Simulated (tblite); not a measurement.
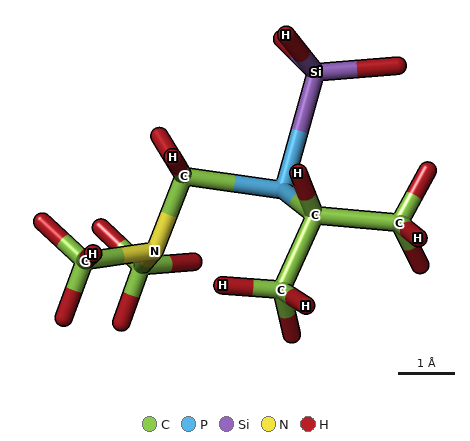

Figure 1. The structure as given in the input (stick view, seen at a tilt).

# Geometry relaxation, with input and output: C6H18NPSi (part 1 of 4)

C6H18NPSi, computed with GFN2-xTB geometry optimisation, gas phase (tblite 0.8.0).

**Input file**
```
{"job": {"kind": "relax", "xc": "GFN2-xTB", "basis": "xTB"}, "charge": 0, "multiplicity": 1}
C     -2.913400    -0.664700     0.785900
C     -1.591100    -0.705900     0.022100
C     -0.829800    -1.978300     0.469200
P     -0.591900     0.843000     0.341400
Si    -1.700600     2.325400    -0.867400
C      0.840500     0.638400    -0.771900
N      1.786200    -0.081000     0.086800
C      2.702800    -0.881600    -0.729300
C      2.593000     0.819000     0.928100
H     -3.553200     0.174600     0.470400
H     -2.774900    -0.572500     1.867400
H     -3.502500    -1.579500     0.609200
H     -1.800800    -0.794700    -1.031200
H     -0.502500    -1.918500     1.506000
H     -1.485000    -2.848600     0.370600
H      0.034100    -2.158700    -0.149400
H     -3.024800     2.591800    -0.262300
H     -1.862600     1.758700    -2.238000
H     -0.899200     3.576800    -0.937400
H      0.554500     0.054200    -1.640900
H      1.273100     1.589100    -1.119200
H      3.290400    -0.263900    -1.413200
H      3.387700    -1.455200    -0.089000
H      2.133200    -1.623200    -1.332500
H      3.195700     1.513500     0.327800
H      1.956400     1.418800     1.606800
H      3.264800     0.249300     1.570200
```

The first line tells a small driver script what to run in tblite; the rest is the geometry in Å.

Run on 1 CPU thread, shared host.

Launched with:
```bash
OMP_NUM_THREADS=1 python <driver script> task.json out
```

**What the program printed**
```
step      E/eV     max force
  0    -794.10966    1.246
  1    -794.20092    0.794
  2    -794.24287    0.392
  3    -794.26370    0.363
  4    -794.28509    0.298
  5    -794.30428    0.335
  6    -794.31720    0.229
  7    -794.32405    0.225
  8    -794.32921    0.183
  9    -794.33415    0.161
 10    -794.33801    0.158
 11    -794.34070    0.107
 12    -794.34284    0.106
 13    -794.34464    0.098
 14    -794.34592    0.075
 15    -794.34675    0.055
 16    -794.34741    0.059
 17    -794.34808    0.059
 18    -794.34879    0.060
 19    -794.34963    0.072
 20    -794.35077    0.078
 21    -794.35233    0.097
 22    -794.35409    0.093
 23    -794.35560    0.074
 24    -794.35670    0.060
 25    -794.35754    0.062
 26    -794.35839    0.059
 27    -794.35933    0.066
 28    -794.36035    0.078
 29    -794.36144    0.071
 30    -794.36253    0.083
 31    -794.36356    0.068
 32    -794.36453    0.076
 33    -794.36559    0.076
 34    -794.36688    0.083
 35    -794.36828    0.076
 36    -794.36954    0.080
 37    -794.37058    0.075
 38    -794.37154    0.074
 39    -794.37254    0.065
 40    -794.37349    0.060
 41    -794.37433    0.072
 42    -794.37512    0.070
 43    -794.37587    0.055
 44    -794.37659    0.056
 45    -794.37729    0.055
 46    -794.37805    0.072
 47    -794.37897    0.076
 48    -794.38005    0.064
 49    -794.38116    0.077
 50    -794.38208    0.083
 51    -794.38273    0.095
 52    -794.38345    0.063
 53    -794.38412    0.047
 54    -794.38459    0.043
 55    -794.38524    0.045
 56    -794.38592    0.051
 57    -794.38669    0.063
 58    -794.38756    0.069
 59    -794.38862    0.078
 60    -794.38975    0.071
 61    -794.39070    0.055
 62    -794.39140    0.049
 63    -794.39205    0.051
 64    -794.39283    0.061
 65    -794.39369    0.062
 66    -794.39437    0.046
 67    -794.39482    0.039
 68    -794.39523    0.044
 69    -794.39575    0.051
 70    -794.39628    0.048
 71    -794.39682    0.054
 72    -794.39740    0.057
 73    -794.39833    0.073
 74    -794.39923    0.072
 75    -794.40051    0.059
 76    -794.40157    0.059
 77    -794.40252    0.064
 78    -794.40338    0.058
 79    -794.40406    0.052
 80    -794.40443    0.050
 81    -794.40474    0.052
 82    -794.40499    0.043
 83    -794.40538    0.029
 84    -794.40552    0.025
 85    -794.40567    0.018
 86    -794.40579    0.024
 87    -794.40602    0.029
 88    -794.40633    0.037
 89    -794.40671    0.038
 90    -794.40711    0.045
 91    -794.40753    0.044
 92    -794.40797    0.036
 93    -794.40840    0.037
 94    -794.40875    0.039
 95    -794.40903    0.033
 96    -794.40932    0.034
 97    -794.40969    0.050
 98    -794.41016    0.059
 99    -794.41072    0.050
100    -794.41130    0.051
101    -794.41182    0.040
102    -794.41227    0.037
103    -794.41264    0.038
104    -794.41292    0.038
105    -794.41317    0.036
106    -794.41339    0.028
107    -794.41369    0.022
108    -794.41378    0.019
109    -794.41390    0.015
110    -794.41395    0.015
111    -794.41403    0.017
112    -794.41410    0.018
113    -794.41418    0.018
114    -794.41428    0.017
115    -794.41438    0.020
116    -794.41449    0.024
117    -794.41460    0.020
118    -794.41469    0.020
119    -794.41477    0.017
120    -794.41484    0.015
121    -794.41491    0.016
122    -794.41497    0.016
123    -794.41502    0.013
124    -794.41507    0.011
125    -794.41511    0.012
126    -794.41514    0.014
127    -794.41519    0.016
128    -794.41524    0.014
129    -794.41530    0.013
130    -794.41535    0.014
131    -794.41539    0.013
132    -794.41543    0.011
133    -794.41548    0.011
134    -794.41553    0.013
135    -794.41558    0.013
136    -794.41563    0.015
137    -794.41568    0.016
138    -794.41573    0.013
139    -794.41577    0.011
140    -794.41581    0.011
141    -794.41583    0.012
142    -794.41586    0.008
```

**Trajectory as extended XYZ (Å, eV, eV/Å), 30 of the 143 frames kept, from step=0 to step=142**
```
27
Properties=species:S:1:pos:R:3:forces:R:3 step=0 energy=-794.10966
C    -2.9134   -0.6647    0.7859   -0.6860   0.2190   0.0230
C    -1.5911   -0.7059    0.0221    0.1770  -0.7650   0.7970
C    -0.8298   -1.9783    0.4692   -0.3390   0.1570  -0.0770
P    -0.5919    0.8430    0.3414   -0.4910   0.4050   1.0710
Si   -1.7006    2.3254   -0.8674   -0.2780   0.2110  -0.4420
C     0.8405    0.6384   -0.7719    0.6070  -0.0490   0.4860
N     1.7862   -0.0810    0.0868    1.0960  -0.1820  -0.2990
C     2.7028   -0.8816   -0.7293   -0.3960  -0.6230   0.0730
C     2.5930    0.8190    0.9281   -0.6610   0.1140   0.0650
H    -3.5532    0.1746    0.4704    0.3200  -0.1730   0.0370
H    -2.7749   -0.5725    1.8674    0.1940  -0.0130  -0.2230
H    -3.5025   -1.5795    0.6092    0.3360   0.2320   0.0040
H    -1.8008   -0.7947   -1.0312   -0.0980  -0.0040  -0.6430
H    -0.5025   -1.9185    1.5060   -0.0600   0.1630  -0.0780
H    -1.4850   -2.8486    0.3706    0.0000   0.1270   0.0240
H     0.0341   -2.1587   -0.1494    0.3020   0.0810  -0.1280
H    -3.0248    2.5918   -0.2623    0.3230  -0.0120  -0.1930
H    -1.8626    1.7587   -2.2380   -0.0810   0.3200   0.2450
H    -0.8992    3.5768   -0.9374   -0.2500  -0.3710   0.0110
H     0.5545    0.0542   -1.6409    0.1120  -0.2680  -0.1540
H     1.2731    1.5891   -1.1192   -0.1700   0.1060  -0.0230
H     3.2904   -0.2639   -1.4132    0.1180   0.0770  -0.0970
H     3.3877   -1.4552   -0.0890   -0.2080   0.2540  -0.0880
H     2.1332   -1.6232   -1.3325    0.2370   0.5010   0.3580
H     3.1957    1.5135    0.3278   -0.0070   0.0150  -0.0640
H     1.9564    1.4188    1.6068    0.0060  -0.3330  -0.4990
H     3.2648    0.2493    1.5702   -0.1040  -0.1880  -0.1860
27
Properties=species:S:1:pos:R:3:forces:R:3 step=5 energy=-794.30428
C    -2.9288   -0.6615    0.7861   -0.0040   0.0210  -0.0240
C    -1.6001   -0.7252    0.0392    0.1790   0.0890   0.0500
C    -0.8318   -1.9793    0.4632   -0.0660   0.1340   0.0080
P    -0.6267    0.8641    0.4195    0.1120  -0.1890  -0.2530
Si   -1.7121    2.3196   -0.8876    0.0790  -0.1840   0.1450
C     0.8561    0.6245   -0.7175   -0.1640   0.0850   0.0310
N     1.8392   -0.0864    0.0686   -0.0710  -0.0310   0.0530
C     2.7224   -0.8913   -0.7399   -0.0950  -0.0520   0.0040
C     2.5892    0.8126    0.9129   -0.0380   0.0380   0.0570
H    -3.5320    0.1859    0.4604    0.0460  -0.0440   0.0140
H    -2.7534   -0.5699    1.8567    0.0000   0.0120  -0.0090
H    -3.4900   -1.5776    0.6074   -0.0660   0.0160   0.0150
H    -1.7949   -0.7859   -1.0392    0.0250   0.0820  -0.0200
H    -0.5106   -1.8965    1.4988   -0.0020   0.0200   0.0180
H    -1.4880   -2.8465    0.3721    0.0880   0.0070  -0.0200
H     0.0501   -2.1377   -0.1515   -0.0230   0.0440   0.0180
H    -3.0052    2.5992   -0.2848   -0.1490   0.0620   0.0000
H    -1.8825    1.7965   -2.2382   -0.0870   0.0210  -0.1900
H    -0.9242    3.5438   -0.9396    0.0650   0.0900  -0.0220
H     0.5787    0.0392   -1.6019   -0.1080  -0.0850   0.1690
H     1.2431    1.5907   -1.1022   -0.1200  -0.0280   0.2050
H     3.3120   -0.2751   -1.4280    0.1940  -0.0220  -0.1370
H     3.3868   -1.4475   -0.0820    0.0790  -0.0230  -0.0420
H     2.1286   -1.5999   -1.3162    0.0570  -0.0320  -0.0450
H     3.1922    1.5191    0.3254    0.0780   0.0810  -0.0230
H     1.9144    1.3847    1.5516   -0.0940  -0.0790  -0.0880
H     3.2477    0.2267    1.5469    0.0860  -0.0340   0.0840
27
Properties=species:S:1:pos:R:3:forces:R:3 step=10 energy=-794.33801
C    -2.9248   -0.6594    0.7830    0.0010   0.0040  -0.0010
C    -1.5943   -0.7203    0.0395   -0.0540   0.0340  -0.0450
C    -0.8299   -1.9661    0.4658    0.0550  -0.0350  -0.0040
P    -0.6251    0.8487    0.4230   -0.0900   0.1030   0.0800
Si   -1.7134    2.2993   -0.8847   -0.0380   0.0660  -0.0460
C     0.8465    0.6140   -0.6962   -0.0140  -0.0530  -0.0020
N     1.8521   -0.0934    0.0670    0.0200  -0.0190  -0.0530
C     2.7304   -0.8934   -0.7510    0.1020  -0.0190  -0.0520
C     2.5932    0.8102    0.9127    0.0170  -0.0240  -0.0120
H    -3.5209    0.1881    0.4574   -0.0380   0.0660  -0.0140
H    -2.7480   -0.5660    1.8524   -0.0010   0.0090   0.0300
H    -3.4962   -1.5693    0.6089   -0.0220  -0.0200  -0.0120
H    -1.7844   -0.7650   -1.0424    0.0120  -0.0100   0.0170
H    -0.5139   -1.8834    1.5028    0.0040   0.0180   0.0270
H    -1.4705   -2.8413    0.3674   -0.0030  -0.0370  -0.0050
H     0.0527   -2.1186   -0.1465    0.0750   0.0300   0.0070
H    -3.0178    2.6100   -0.2979    0.0300  -0.0230  -0.0280
H    -1.9077    1.8206   -2.2624   -0.0240   0.0280   0.0440
H    -0.9250    3.5351   -0.9431   -0.0020  -0.0700   0.0080
H     0.5564    0.0136   -1.5628   -0.0310   0.0190  -0.0240
H     1.2072    1.5949   -1.0552   -0.0220  -0.0390  -0.0140
H     3.3437   -0.2960   -1.4458   -0.0320   0.0080  -0.0020
H     3.3983   -1.4481   -0.0952    0.0510  -0.0650   0.0000
H     2.1397   -1.6038   -1.3259    0.0170  -0.0410  -0.0580
H     3.1984    1.5276    0.3309   -0.0300  -0.0250   0.0590
H     1.8808    1.3626    1.5245    0.0350   0.0150   0.0600
H     3.2525    0.2260    1.5542   -0.0170   0.0800   0.0420
27
Properties=species:S:1:pos:R:3:forces:R:3 step=15 energy=-794.34675
C    -2.9292   -0.6558    0.7819   -0.0080  -0.0020  -0.0010
C    -1.5969   -0.7164    0.0402   -0.0160  -0.0220   0.0180
C    -0.8227   -1.9614    0.4663   -0.0040   0.0230   0.0100
P    -0.6376    0.8572    0.4304    0.0220  -0.0330   0.0010
Si   -1.7204    2.3014   -0.8903    0.0000   0.0010  -0.0030
C     0.8388    0.6015   -0.6874    0.0340  -0.0140   0.0090
N     1.8609   -0.1029    0.0600    0.0030  -0.0160   0.0370
C     2.7443   -0.9017   -0.7621   -0.0180   0.0280   0.0070
C     2.5917    0.8051    0.9144    0.0030  -0.0030   0.0130
H    -3.5232    0.1968    0.4569    0.0030  -0.0140   0.0100
H    -2.7494   -0.5630    1.8524   -0.0250   0.0000  -0.0170
H    -3.5031   -1.5656    0.6074   -0.0050   0.0200  -0.0060
H    -1.7793   -0.7595   -1.0427   -0.0100  -0.0130   0.0190
H    -0.5148   -1.8760    1.5067   -0.0050   0.0040  -0.0050
H    -1.4576   -2.8427    0.3637    0.0410   0.0230  -0.0110
H     0.0684   -2.1038   -0.1393   -0.0020   0.0390   0.0340
H    -3.0228    2.6103   -0.3064   -0.0200   0.0050   0.0060
H    -1.9236    1.8327   -2.2662   -0.0160  -0.0070  -0.0140
H    -0.9195    3.5239   -0.9430    0.0260   0.0140   0.0000
H     0.5370    0.0084   -1.5555    0.0020   0.0020   0.0050
H     1.1902    1.5859   -1.0434    0.0200  -0.0190  -0.0480
H     3.3523   -0.2997   -1.4564   -0.0040   0.0030   0.0100
H     3.4131   -1.4614   -0.1067   -0.0110   0.0200  -0.0490
H     2.1550   -1.6127   -1.3423    0.0350   0.0190   0.0000
H     3.1963    1.5286    0.3433   -0.0150   0.0030  -0.0120
H     1.8789    1.3564    1.5285   -0.0180  -0.0190  -0.0060
H     3.2532    0.2409    1.5699   -0.0110  -0.0410  -0.0060
27
Properties=species:S:1:pos:R:3:forces:R:3 step=20 energy=-794.35077
C    -2.9357   -0.6544    0.7816   -0.0130   0.0090   0.0090
C    -1.6022   -0.7159    0.0450    0.0360   0.0240   0.0090
C    -0.8178   -1.9518    0.4724    0.0050   0.0020   0.0150
P    -0.6382    0.8561    0.4326    0.0010   0.0390  -0.0590
Si   -1.7229    2.3039   -0.8929    0.0220  -0.0310   0.0220
C     0.8420    0.5919   -0.6828   -0.0560   0.0280  -0.0360
N     1.8637   -0.1123    0.0647   -0.0240   0.0050  -0.0540
C     2.7494   -0.8973   -0.7676    0.0100  -0.0280  -0.0140
C     2.5905    0.7987    0.9200   -0.0410  -0.0230  -0.0080
H    -3.5262    0.2002    0.4579   -0.0050   0.0060  -0.0140
H    -2.7613   -0.5618    1.8518   -0.0120  -0.0130   0.0260
H    -3.5126   -1.5603    0.6025   -0.0070  -0.0110  -0.0040
H    -1.7829   -0.7642   -1.0366   -0.0110   0.0010  -0.0230
H    -0.5176   -1.8689    1.5141   -0.0210   0.0060   0.0410
H    -1.4366   -2.8408    0.3563    0.0050  -0.0220  -0.0010
H     0.0816   -2.0761   -0.1231    0.0220   0.0280  -0.0020
H    -3.0287    2.6115   -0.3095    0.0320   0.0080  -0.0020
H    -1.9380    1.8362   -2.2697    0.0070   0.0040   0.0210
H    -0.9078    3.5196   -0.9427   -0.0160  -0.0130  -0.0060
H     0.5307    0.0026   -1.5495    0.0130  -0.0750   0.0080
H     1.1937    1.5699   -1.0578    0.0300   0.0000   0.0320
H     3.3541   -0.2914   -1.4583    0.0100   0.0760  -0.0130
H     3.4229   -1.4632   -0.1268    0.0450   0.0040   0.0530
H     2.1715   -1.6100   -1.3545   -0.0520   0.0150  -0.0190
H     3.1875    1.5273    0.3471    0.0090  -0.0210   0.0190
H     1.8711    1.3452    1.5309   -0.0030  -0.0190   0.0110
H     3.2497    0.2320    1.5756    0.0130  -0.0010  -0.0110
27
Properties=species:S:1:pos:R:3:forces:R:3 step=24 energy=-794.35670
C    -2.9464   -0.6508    0.7837    0.0100   0.0050  -0.0070
C    -1.6069   -0.7113    0.0527   -0.0160  -0.0070   0.0170
C    -0.8072   -1.9363    0.4877   -0.0140   0.0200  -0.0140
P    -0.6364    0.8623    0.4248   -0.0050  -0.0320   0.0000
Si   -1.7223    2.3034   -0.8948    0.0020   0.0000  -0.0190
C     0.8414    0.5792   -0.6894    0.0030  -0.0390  -0.0040
N     1.8624   -0.1264    0.0599   -0.0100  -0.0280   0.0040
C     2.7603   -0.8911   -0.7804   -0.0010   0.0240  -0.0110
C     2.5799    0.7811    0.9263   -0.0110  -0.0130  -0.0200
H    -3.5324    0.2062    0.4556    0.0130  -0.0010   0.0050
H    -2.7858   -0.5645    1.8576    0.0070  -0.0090  -0.0250
H    -3.5277   -1.5533    0.5930    0.0420   0.0060   0.0050
H    -1.7920   -0.7717   -1.0301    0.0300   0.0190   0.0410
H    -0.5298   -1.8565    1.5381   -0.0450  -0.0090  -0.0380
H    -1.3994   -2.8408    0.3439    0.0220   0.0250   0.0270
H     0.1064   -2.0223   -0.0947    0.0040  -0.0200   0.0530
H    -3.0264    2.6162   -0.3135    0.0200   0.0200   0.0310
H    -1.9573    1.8416   -2.2680    0.0230  -0.0110  -0.0200
H    -0.8948    3.5088   -0.9442   -0.0130   0.0230  -0.0160
H     0.5253   -0.0304   -1.5403    0.0040   0.0030  -0.0350
H     1.2105    1.5471   -1.0754   -0.0450  -0.0100   0.0030
H     3.3551   -0.2588   -1.4587   -0.0070   0.0040  -0.0080
H     3.4454   -1.4575   -0.1484   -0.0340   0.0390   0.0070
H     2.1843   -1.5981   -1.3782    0.0220   0.0180  -0.0100
H     3.1737    1.5163    0.3584    0.0120  -0.0040   0.0240
H     1.8552    1.3201    1.5379    0.0130  -0.0340   0.0190
H     3.2450    0.2137    1.5766   -0.0250   0.0120  -0.0130
27
Properties=species:S:1:pos:R:3:forces:R:3 step=29 energy=-794.36144
C    -2.9523   -0.6466    0.7839    0.0010  -0.0090   0.0040
C    -1.6110   -0.7064    0.0618    0.0470  -0.0080  -0.0100
C    -0.8012   -1.9208    0.5001   -0.0020  -0.0290   0.0440
P    -0.6355    0.8618    0.4204    0.0030   0.0420  -0.0190
Si   -1.7204    2.3042   -0.9029    0.0180  -0.0120   0.0140
C     0.8366    0.5564   -0.6964   -0.0520   0.0480   0.0070
N     1.8587   -0.1434    0.0546   -0.0050   0.0320  -0.0220
C     2.7687   -0.8784   -0.7956   -0.0060  -0.0200  -0.0020
C     2.5678    0.7626    0.9287   -0.0070  -0.0010   0.0340
H    -3.5340    0.2129    0.4549    0.0010  -0.0140   0.0080
H    -2.8016   -0.5685    1.8587    0.0230   0.0140   0.0130
H    -3.5277   -1.5495    0.5850   -0.0110  -0.0150  -0.0090
H    -1.7900   -0.7703   -1.0186   -0.0010   0.0060  -0.0650
H    -0.5562   -1.8468    1.5562   -0.0070   0.0080   0.0660
H    -1.3659   -2.8376    0.3398   -0.0400  -0.0170  -0.0250
H     0.1321   -1.9835   -0.0522   -0.0020  -0.0170   0.0180
H    -3.0145    2.6283   -0.3048    0.0160   0.0080   0.0140
H    -1.9644    1.8421   -2.2750    0.0180  -0.0070  -0.0020
H    -0.8903    3.5074   -0.9531   -0.0020   0.0220  -0.0260
H     0.5215   -0.0576   -1.5460   -0.0110   0.0190   0.0090
H     1.2048    1.5221   -1.0877   -0.0250   0.0060  -0.0140
H     3.3545   -0.2278   -1.4628    0.0140   0.0230  -0.0130
H     3.4552   -1.4395   -0.1640    0.0410  -0.0230  -0.0040
H     2.2048   -1.5836   -1.4051    0.0190  -0.0200  -0.0240
H     3.1636    1.5057    0.3746   -0.0270   0.0140  -0.0160
H     1.8423    1.2867    1.5502   -0.0250   0.0090   0.0000
H     3.2346    0.1965    1.5755    0.0200  -0.0570   0.0200
27
Properties=species:S:1:pos:R:3:forces:R:3 step=34 energy=-794.36688
C    -2.9505   -0.6477    0.7831    0.0090  -0.0020  -0.0100
C    -1.6057   -0.7052    0.0644   -0.0370   0.0170  -0.0110
C    -0.7998   -1.9158    0.5242    0.0010   0.0030  -0.0180
P    -0.6359    0.8683    0.4144    0.0080  -0.0300   0.0470
Si   -1.7129    2.3072   -0.9105   -0.0110   0.0530  -0.0160
C     0.8246    0.5490   -0.7043    0.0810  -0.0060  -0.0170
N     1.8519   -0.1509    0.0427    0.0160  -0.0160  -0.0070
C     2.7766   -0.8666   -0.8113    0.0250   0.0350  -0.0150
C     2.5542    0.7430    0.9372   -0.0030  -0.0090  -0.0320
H    -3.5332    0.2115    0.4575   -0.0090   0.0110  -0.0210
H    -2.8030   -0.5690    1.8591    0.0220  -0.0150  -0.0140
H    -3.5239   -1.5506    0.5773   -0.0030  -0.0050   0.0180
H    -1.7811   -0.7675   -1.0204    0.0300  -0.0490   0.0570
H    -0.5907   -1.8403    1.5905   -0.0370  -0.0290  -0.0300
H    -1.3525   -2.8359    0.3333   -0.0050   0.0240   0.0330
H     0.1518   -1.9654    0.0017   -0.0040  -0.0240   0.0360
H    -2.9922    2.6434   -0.2876   -0.0030  -0.0090  -0.0210
H    -1.9570    1.8371   -2.2808   -0.0080   0.0040   0.0220
H    -0.8910    3.5173   -0.9755    0.0090  -0.0150  -0.0210
H     0.5126   -0.0713   -1.5512   -0.0440   0.0180   0.0290
H     1.1875    1.5107   -1.1066    0.0370   0.0490  -0.0080
H     3.3552   -0.1949   -1.4676   -0.0040  -0.0320   0.0210
H     3.4711   -1.4235   -0.1809   -0.0130   0.0170  -0.0470
H     2.2316   -1.5750   -1.4360    0.0050   0.0150   0.0170
H     3.1436    1.4984    0.3901   -0.0120  -0.0150   0.0440
H     1.8245    1.2567    1.5638   -0.0010  -0.0260  -0.0010
H     3.2242    0.1635    1.5739   -0.0480   0.0340  -0.0360
```

Run time: the GFN2-xTB geometry optimisation behind this (27 atoms in its input) took 1 s of wall time on one thread of AMD EPYC 9R45, with a peak memory of 0.19 GiB. The machine was shared with other jobs.
